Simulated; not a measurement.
**C₂H₈AlNS: geometry relaxation**

- system: C₂H₈AlNS
- method: RKS PBE0-D4/def2-SVP

The input holds or restrains some coordinates. It belongs to a series of runs on one base structure; here: pulled along the bonds that form and break, towards end B. Figures and captions count atoms from 1; the log counts them from 0 in places.

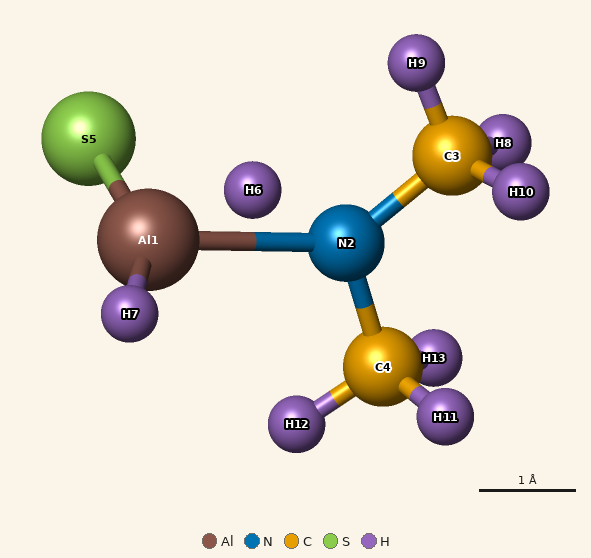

Figure 1. The structure as given in the input (ball-and-stick view, seen at a tilt; atoms are numbered from 1 in the order of the input). Sticks mark near contacts.

Results in brief:

```csv
quantity,value
outcome,converged under the restraints of the input
total energy,−21107.8205 eV
mean-field energy,−21107.5924 eV
"largest force (length of the vector) at the end, held atoms and coordinates included",0.575 eV/Å
hardware,"2 threads of Intel Xeon (Sapphire Rapids), 16 GiB of memory available, shared host"
wall time,18 s (CPU time 34 s)
peak memory,0.3 GiB
```

Input file:
```yaml
crystal:
  periodic: [false, false, false]
  atoms:
    - { symbol: Al, position_ang: [-1.1414, 1.629, 0.9197] }
    - { symbol: "N", position_ang: [0.0959, 0.008, -0.0073] }
    - { symbol: C, position_ang: [1.517, -0.08, -0.255] }
    - { symbol: C, position_ang: [-0.5751, -1.2722, -0.0663] }
    - { symbol: S, position_ang: [-1.4189, 2.4186, -1.0064] }
    - { symbol: H, position_ang: [-0.4769, 0.8969, -0.8325] }
    - { symbol: H, position_ang: [-1.3948, 1.5081, 2.4278] }
    - { symbol: H, position_ang: [1.716, -0.553, -1.2242] }
    - { symbol: H, position_ang: [1.9424, 0.9245, -0.2601] }
    - { symbol: H, position_ang: [2.0135, -0.6687, 0.5247] }
    - { symbol: H, position_ang: [-0.2255, -1.9251, 0.7407] }
    - { symbol: H, position_ang: [-1.6493, -1.1086, 0.0625] }
    - { symbol: H, position_ang: [-0.4029, -1.7774, -1.0234] }
basis:
  gaussian: { orbitals: def2-SVP }
hamiltonian:
  xc: pbe0
  dispersion: d4
relax:
  f_tol: 0.15
  max_steps: 25
  restrain:
    - { distance: [5, 1], at: 1.02, k: 30.0 }
    - { distance: [0, 1], at: 3.22, k: 30.0 }
    - { distance: [5, 4], at: 2.66, k: 30.0 }
```

Launched with:
```bash
dft run input.yaml --threads 2 --pin off --max-ram 3072MiB --backend cpu --events-out ev --progress --plain --runs-dir out
```

Output:
```
The last accepted step is kept in [file] (removed where the run ends without a failure and the disk answers)
Engine: dft, x86_64-unknown-linux-gnu
Functional definition: PBE0
  parameter a = 0.25
  parameter kappa = 0.804
  parameter beta = 0.06672455060314922
  exchange = (1 - a)*pbe_x(kappa = kappa, mu = beta*pi^2/3) + a*exact_x
  correlation = pbe_c(beta = beta)
1276 factors; integrals over basis functions are off by at most 6.0e-4 eV
mean field evaluation 1: about -21101.2990 eV, gradient 4.9e1 eV
mean field evaluation 2: about -21094.4449 eV, gradient 7.1e1 eV
mean field evaluation 4: about -21107.4699 eV, gradient 3.4e0 eV
mean field evaluation 8: about -21107.5280 eV, gradient 4.8e-1 eV
mean field evaluation 16: about -21107.5287 eV, gradient 6.9e-5 eV
mean field -21107.52869730 eV, -775.6873724290 hartree, gradient 6.9e-5 eV, S^2 0.000000; 0 other end points of the search recorded, 0 dependent functions left out
the calculation of the forces begins
reference -21107.52872763 eV, -775.6873735436 hartree; 28, 28 occupied and 90, 90 virtual orbitals, 1276 factors
relax step   1: F+E_penalty+E_count = -21107.77760963 eV  Δ(F+E_penalty+E_count) = +0.000e0 eV  max|allowed force component| = 2.401e0 eV/Å  E_restraint = 27.09604771 eV  max|allowed force component, restraints' pulls added| = 2.972e1 eV/Å  Δτ_max = 0.0000 Å  (27 SCF iters, accepted)
  distance H 5 - N 1 = 1.3413 Å
  distance Al 0 - N 1 = 2.2401 Å
  distance H 5 - S 4 = 1.7981 Å
these checks for a lower state are left out or cut short: starts, cluster_reference, orbital_swaps, neighbouring_geometries, increment
1276 factors; integrals over basis functions are off by at most 5.5e-4 eV
mean field -21107.33890692 eV, -775.6803977613 hartree, gradient 1.3e-5 eV, S^2 0.000000; 0 other end points of the search recorded, 0 dependent functions left out
the calculation of the forces begins
reference -21107.33893752 eV, -775.6803988856 hartree; 28, 28 occupied and 90, 90 virtual orbitals, 1276 factors
relax step   2: F+E_penalty+E_count = -21107.59531122 eV  Δ(F+E_penalty+E_count) = +1.823e-1 eV  max|allowed force component| = 4.858e0 eV/Å  E_restraint = 11.34627205 eV  max|allowed force component, restraints' pulls added| = 1.874e1 eV/Å  Δτ_max = 0.1950 Å  (31 SCF iters, accepted)
  distance H 5 - N 1 = 1.1851 Å
  distance Al 0 - N 1 = 2.5399 Å
  distance H 5 - S 4 = 2.1437 Å
these checks for a lower state are left out or cut short: starts, cluster_reference, orbital_swaps, neighbouring_geometries, increment
1276 factors; integrals over basis functions are off by at most 5.4e-4 eV
mean field -21107.19591362 eV, -775.6751428544 hartree, gradient 1.4e-5 eV, S^2 0.000000; 0 other end points of the search recorded, 0 dependent functions left out
the calculation of the forces begins
reference -21107.19594425 eV, -775.6751439799 hartree; 28, 28 occupied and 90, 90 virtual orbitals, 1276 factors
relax step   3: F+E_penalty+E_count = -21107.44757054 eV  Δ(F+E_penalty+E_count) = +1.477e-1 eV  max|allowed force component| = 3.755e0 eV/Å  E_restraint = 3.12337112 eV  max|allowed force component, restraints' pulls added| = 8.918e0 eV/Å  Δτ_max = 0.1987 Å  (30 SCF iters, accepted)
  distance H 5 - N 1 = 1.0277 Å
  distance Al 0 - N 1 = 2.8208 Å
  distance H 5 - S 4 = 2.4391 Å
these checks for a lower state are left out or cut short: starts, cluster_reference, orbital_swaps, neighbouring_geometries, increment
1276 factors; integrals over basis functions are off by at most 5.7e-4 eV
mean field evaluation 32: about -21107.0689 eV, gradient 5.8e0 eV
mean field -21107.19230378 eV, -775.6750101953 hartree, gradient 2.1e-5 eV, S^2 0.000000; 0 other end points of the search recorded, 0 dependent functions left out
the calculation of the forces begins
reference -21107.19233473 eV, -775.6750113327 hartree; 28, 28 occupied and 90, 90 virtual orbitals, 1276 factors
relax step   4: F+E_penalty+E_count = -21107.43454622 eV  Δ(F+E_penalty+E_count) = +1.302e-2 eV  max|allowed force component| = 2.983e0 eV/Å  E_restraint = 0.51881383 eV  max|allowed force component, restraints' pulls added| = 3.495e0 eV/Å  Δτ_max = 0.1942 Å  (30 SCF iters, accepted)
  distance H 5 - N 1 = 1.0032 Å
  distance Al 0 - N 1 = 3.0462 Å
  distance H 5 - S 4 = 2.5961 Å
these checks for a lower state are left out or cut short: starts, cluster_reference, orbital_swaps, neighbouring_geometries, increment
1276 factors; integrals over basis functions are off by at most 5.6e-4 eV
mean field -21107.51357250 eV, -775.6868166026 hartree, gradient 1.2e-5 eV, S^2 0.000000; 0 other end points of the search recorded, 0 dependent functions left out
the calculation of the forces begins
reference -21107.51360412 eV, -775.6868177647 hartree; 28, 28 occupied and 90, 90 virtual orbitals, 1276 factors
relax step   5: F+E_penalty+E_count = -21107.74565357 eV  Δ(F+E_penalty+E_count) = -3.111e-1 eV  max|allowed force component| = 1.368e0 eV/Å  E_restraint = 0.01818558 eV  max|allowed force component, restraints' pulls added| = 9.231e-1 eV/Å  Δτ_max = 0.1952 Å  (30 SCF iters, accepted)
  distance H 5 - N 1 = 1.0297 Å
  distance Al 0 - N 1 = 3.1914 Å
  distance H 5 - S 4 = 2.6774 Å
these checks for a lower state are left out or cut short: starts, cluster_reference, orbital_swaps, neighbouring_geometries, increment
1276 factors; integrals over basis functions are off by at most 6.2e-4 eV
mean field -21107.57863918 eV, -775.6892077591 hartree, gradient 1.6e-5 eV, S^2 0.000000; 0 other end points of the search recorded, 0 dependent functions left out
the calculation of the forces begins
reference -21107.57867098 eV, -775.6892089278 hartree; 28, 28 occupied and 90, 90 virtual orbitals, 1276 factors
relax step   6: F+E_penalty+E_count = -21107.80867737 eV  Δ(F+E_penalty+E_count) = -6.302e-2 eV  max|allowed force component| = 6.863e-1 eV/Å  E_restraint = 0.01098864 eV  max|allowed force component, restraints' pulls added| = 2.174e-1 eV/Å  Δτ_max = 0.1999 Å  (29 SCF iters, accepted)
  distance H 5 - N 1 = 1.0242 Å
  distance Al 0 - N 1 = 3.1954 Å
  distance H 5 - S 4 = 2.6705 Å
these checks for a lower state are left out or cut short: starts, cluster_reference, orbital_swaps, neighbouring_geometries, increment
1276 factors; integrals over basis functions are off by at most 6.7e-4 eV
mean field -21107.59232908 eV, -775.6897108536 hartree, gradient 1.1e-5 eV, S^2 0.000000; 0 other end points of the search recorded, 0 dependent functions left out
the calculation of the forces begins
reference -21107.59236110 eV, -775.6897120305 hartree; 28, 28 occupied and 90, 90 virtual orbitals, 1276 factors
relax step   7: F+E_penalty+E_count = -21107.82048699 eV  Δ(F+E_penalty+E_count) = -1.181e-2 eV  max|allowed force component| = 4.414e-1 eV/Å  E_restraint = 0.00667497 eV  max|allowed force component, restraints' pulls added| = 1.134e-1 eV/Å  Δτ_max = 0.1999 Å  (29 SCF iters, accepted)
  distance H 5 - N 1 = 1.0228 Å
  distance Al 0 - N 1 = 3.1996 Å
  distance H 5 - S 4 = 2.6648 Å
1276 factors; integrals over basis functions are off by at most 6.7e-4 eV
mean field evaluation 64: about -21106.9614 eV, gradient 1.4e1 eV
```

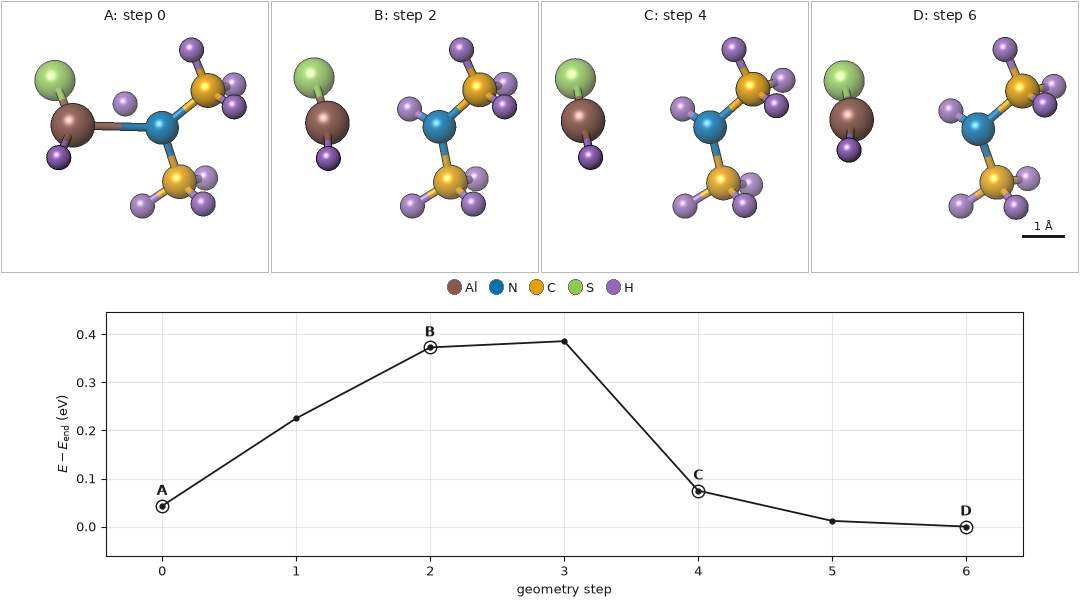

Figure 2. Frames of the restrained relaxation (ball-and-stick view, seen at a tilt) above the curves, on which the letters mark them (the first geometry is step 0 here and step 1 in the log).

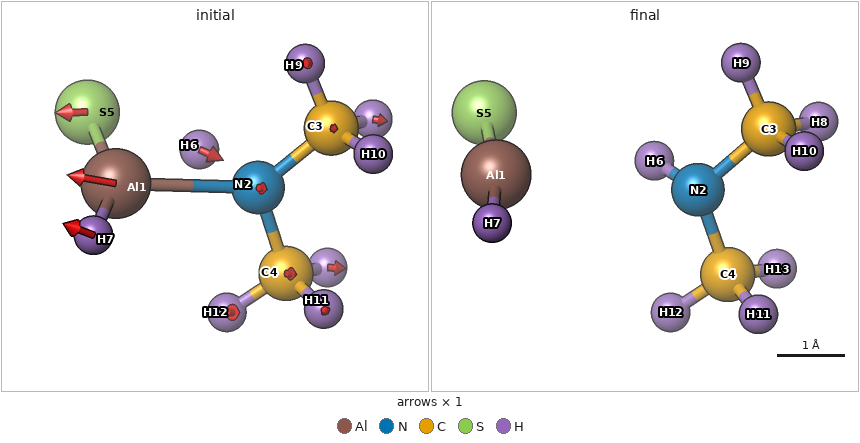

Figure 3. Before (left) and after (right) the restrained relaxation, at one scale (ball-and-stick view, seen at a tilt). The red arrows give the displacements, at true length. The largest move after the best rigid fit is that of Al1, 0.79 Å. Largest moves by element: Al 0.79 Å, H 0.60 Å, S 0.53 Å, C 0.22 Å, N 0.19 Å. Among the contacts that change: Al1–N2 2.240 → 3.200 Å, N2–H6 1.341 → 1.023 Å, Al1–S5 2.100 → 2.015 Å, Al1–H7 1.534 → 1.573 Å. New bonds form: N2–H6 (1.34 → 1.02 Å). Bonds break: Al1–N2 (2.24 → 3.20 Å). Among the angles that change: S5–Al1–H7 155.4° → 172.7°, N2–C3–H8 110.9° → 113.0°. Over 6 geometry steps the energy falls by 0.043 eV. The largest force component goes from 2.4 to 0.44 eV/Å. (Atoms are counted from 1 in the order of the input.)

```
mean field -21107.59232908 eV, -775.6897108536 hartree, gradient 1.1e-5 eV, S^2 0.000000; 1 other end points of the search recorded, 0 dependent functions left out
the calculation of the forces begins
reference -21107.59236110 eV, -775.6897120305 hartree; 28, 28 occupied and 90, 90 virtual orbitals, 1276 factors
Total energy: -21107.82051901 eV, -775.6980966792 hartree
Atom 0 at    -1.520691     2.271753     1.174715 Å, force     0.306034    -0.441361    -0.205731 eV/Å
Atom 1 at     0.138853    -0.135093    -0.125574 Å, force    -0.291601     0.369391     0.216977 eV/Å
Atom 2 at     1.569993    -0.170616    -0.309448 Å, force     0.016180     0.093963    -0.002251 eV/Å
Atom 3 at    -0.503416    -1.425821    -0.203285 Å, force    -0.113363     0.021959    -0.037815 eV/Å
Atom 4 at    -1.713867     2.778574    -0.766142 Å, force    -0.062412     0.089551    -0.003190 eV/Å
Atom 5 at    -0.291988     0.524844    -0.777442 Å, force     0.061012    -0.109762    -0.046886 eV/Å
Atom 6 at    -1.510187     2.015648     2.726762 Å, force     0.012991     0.011315    -0.010523 eV/Å
Atom 7 at     1.878274    -0.736102    -1.215353 Å, force     0.008975    -0.000435     0.041362 eV/Å
Atom 8 at     1.957461     0.855740    -0.410265 Å, force    -0.013128    -0.050585     0.044604 eV/Å
Atom 9 at     2.069153    -0.634823     0.559132 Å, force    -0.039183    -0.007148    -0.043919 eV/Å
Atom 10 at    -0.254719    -2.042500     0.678081 Å, force     0.026066     0.019944    -0.052506 eV/Å
Atom 11 at    -1.598893    -1.297028    -0.220469 Å, force     0.090706    -0.013772     0.026341 eV/Å
Atom 12 at    -0.219973    -2.004476    -1.110511 Å, force    -0.002277     0.016939     0.073537 eV/Å
Dipole moment:     0.217292    -0.405104     0.517111 e Å
```

Trajectory as extended XYZ (Å, eV, eV/Å), 7 frames, from step=1 to step=7:
```
13
Properties=species:S:1:pos:R:3:forces:R:3 step=1 energy=-21107.77761
Al   -1.1414    1.6290    0.9197    1.1301  -0.8803  -1.5126
N     0.0959    0.0080   -0.0073   -1.8902   2.4009  -0.7895
C     1.5170   -0.0800   -0.2550   -0.4051   0.2372   0.3314
C    -0.5751   -1.2722   -0.0663    0.0996   0.4553   0.1808
S    -1.4189    2.4186   -1.0064   -0.0582  -0.1231   0.5880
H    -0.4769    0.8969   -0.8325    1.0072  -1.4519   0.8094
H    -1.3948    1.5081    2.4278   -0.1380   0.0221   0.6227
H     1.7160   -0.5530   -1.2242    0.1045  -0.1264  -0.2444
H     1.9424    0.9245   -0.2601    0.2372   0.2506  -0.0492
H     2.0135   -0.6687    0.5247    0.2103  -0.1310   0.1795
H    -0.2255   -1.9251    0.7407    0.0152  -0.2713   0.1963
H    -1.6493   -1.1086    0.0625   -0.3179  -0.1846  -0.0422
H    -0.4029   -1.7774   -1.0234    0.0054  -0.1974  -0.2701
13
Properties=species:S:1:pos:R:3:forces:R:3 step=2 energy=-21107.59531
Al   -1.2407    1.7701    0.9695    0.6568   0.0462  -3.0981
N     0.1501   -0.0678   -0.0976   -4.0521   4.8583   0.1277
C     1.5372   -0.0863   -0.2612    0.6574  -0.3648  -0.3762
C    -0.5753   -1.2861   -0.0706    0.2484  -0.3204  -0.3438
S    -1.5010    2.5470   -1.0062    0.1208  -0.5736   1.7667
H    -0.3751    0.7353   -0.7932    1.5501  -2.2905   1.2819
H    -1.3995    1.5101    2.4436   -0.1350  -0.1433   1.1304
H     1.7234   -0.5556   -1.2289    0.8272  -0.2505  -0.4479
H     1.9441    0.9272   -0.2607    0.1210   0.1940  -0.0337
H     2.0175   -0.6712    0.5275    0.2802  -0.1515   0.1977
H    -0.2250   -1.9289    0.7431    0.0262  -0.2436   0.1798
H    -1.6506   -1.1086    0.0617   -0.0752   0.0106  -0.0515
H    -0.4050   -1.7850   -1.0269   -0.2258  -0.7710  -0.3329
13
Properties=species:S:1:pos:R:3:forces:R:3 step=3 energy=-21107.44757
Al   -1.3498    1.9315    1.0080    0.4162   0.2041  -3.0818
N     0.1836   -0.1209   -0.1722   -3.6051   3.7554   2.2890
C     1.5544   -0.0959   -0.2725    1.3007  -0.6032  -0.5630
C    -0.5721   -1.2989   -0.0803    0.2485  -0.7811  -0.4267
S    -1.5653    2.6429   -0.9865    0.0891  -0.5202   1.9691
H    -0.2776    0.5836   -0.7613    0.2067  -0.2399  -0.3141
H    -1.4014    1.5067    2.4635   -0.0808  -0.1394   0.9158
H     1.7456   -0.5612   -1.2383    1.3520  -0.3184  -0.5724
H     1.9444    0.9279   -0.2616    0.0457   0.0770  -0.0383
H     2.0217   -0.6734    0.5297    0.3056  -0.1439   0.1465
H    -0.2243   -1.9313    0.7446    0.0215  -0.2169   0.1082
H    -1.6481   -1.1068    0.0601    0.1090   0.0907  -0.0776
H    -0.4111   -1.8041   -1.0330   -0.4091  -1.1642  -0.3547
13
Properties=species:S:1:pos:R:3:forces:R:3 step=4 energy=-21107.43455
Al   -1.4559    2.0929    1.0288    0.4350  -0.3557  -1.5393
N     0.2009   -0.1565   -0.1854   -2.5017   2.9828   2.2181
C     1.5825   -0.1165   -0.2856    0.7698  -0.5330  -0.4961
C    -0.5653   -1.3264   -0.0916    0.2137  -0.6836  -0.3624
S    -1.6173    2.7146   -0.9421   -0.0248  -0.1728   1.2128
H    -0.2396    0.5202   -0.7809   -0.2628   0.4499  -0.6470
H    -1.4054    1.5086    2.4816   -0.0984   0.1623   0.1749
H     1.8022   -0.5743   -1.2550    1.2615  -0.2473  -0.3738
H     1.9479    0.9216   -0.2634    0.0349  -0.0906  -0.0436
H     2.0402   -0.6800    0.5324    0.3739  -0.1592   0.0860
H    -0.2249   -1.9448    0.7471   -0.0014  -0.2968   0.0661
H    -1.6386   -1.1075    0.0564    0.1974   0.0203  -0.0863
H    -0.4267   -1.8518   -1.0422   -0.3972  -1.0762  -0.2095
13
Properties=species:S:1:pos:R:3:forces:R:3 step=5 energy=-21107.74565
Al   -1.5429    2.2178    1.0911    0.4647  -0.7194  -0.0248
N     0.1825   -0.1404   -0.1923   -0.9476   1.3683   0.4080
C     1.6091   -0.1459   -0.3158   -0.0287  -0.3208  -0.3331
C    -0.5495   -1.3714   -0.1288    0.2189  -0.1677  -0.2585
S    -1.6710    2.7908   -0.8193   -0.1469   0.3158  -0.3798
H    -0.2522    0.5206   -0.8516    0.2343  -0.3285   0.1864
H    -1.4926    1.6687    2.5514   -0.0666   0.1070   0.2196
H     1.9520   -0.6197   -1.2646    0.1635   0.0084   0.1574
H     1.9838    0.8885   -0.2959    0.0021  -0.0206  -0.0334
H     2.0721   -0.6829    0.5261    0.0342  -0.0664   0.0186
H    -0.2259   -1.9753    0.7338    0.0602  -0.0480  -0.0059
H    -1.6219   -1.1601    0.0129    0.0444  -0.0030  -0.0605
H    -0.4433   -1.9907   -1.0468   -0.0326  -0.1251   0.1061
13
Properties=species:S:1:pos:R:3:forces:R:3 step=6 energy=-21107.80868
Al   -1.5459    2.2474    1.1267    0.3900  -0.5859  -0.1219
N     0.1609   -0.1232   -0.1687   -0.5106   0.6863   0.3311
C     1.5914   -0.1623   -0.3217   -0.0344  -0.0542  -0.0707
C    -0.5224   -1.3905   -0.1582    0.0296  -0.0261  -0.0741
S    -1.6772    2.7893   -0.8030   -0.1130   0.2010  -0.1459
H    -0.2662    0.5224   -0.8394    0.0995  -0.1386   0.0370
H    -1.5468    1.8379    2.6429   -0.0225   0.0809   0.0473
H     1.9206   -0.6571   -1.2606    0.0523  -0.0133   0.0341
H     1.9954    0.8625   -0.3169   -0.0238  -0.0523  -0.0228
H     2.0510   -0.7047    0.5200    0.0188  -0.0245   0.0096
H    -0.1877   -1.9975    0.6985    0.0244  -0.0269  -0.0027
H    -1.6076   -1.2321   -0.0406    0.0779  -0.0026  -0.0442
H    -0.3654   -1.9920   -1.0788    0.0117  -0.0438   0.0234
13
Properties=species:S:1:pos:R:3:forces:R:3 step=7 energy=-21107.82049
Al   -1.5207    2.2718    1.1747    0.3060  -0.4414  -0.2057
N     0.1389   -0.1351   -0.1256   -0.2916   0.3694   0.2170
C     1.5700   -0.1706   -0.3094    0.0162   0.0940  -0.0023
C    -0.5034   -1.4258   -0.2033   -0.1134   0.0220  -0.0378
S    -1.7139    2.7786   -0.7661   -0.0624   0.0896  -0.0032
H    -0.2920    0.5248   -0.7774    0.0610  -0.1098  -0.0469
H    -1.5102    2.0156    2.7268    0.0130   0.0113  -0.0105
H     1.8783   -0.7361   -1.2154    0.0090  -0.0004   0.0414
H     1.9575    0.8557   -0.4103   -0.0131  -0.0506   0.0446
H     2.0692   -0.6348    0.5591   -0.0392  -0.0071  -0.0439
H    -0.2547   -2.0425    0.6781    0.0261   0.0199  -0.0525
H    -1.5989   -1.2970   -0.2205    0.0907  -0.0138   0.0263
H    -0.2200   -2.0045   -1.1105   -0.0023   0.0169   0.0735
```
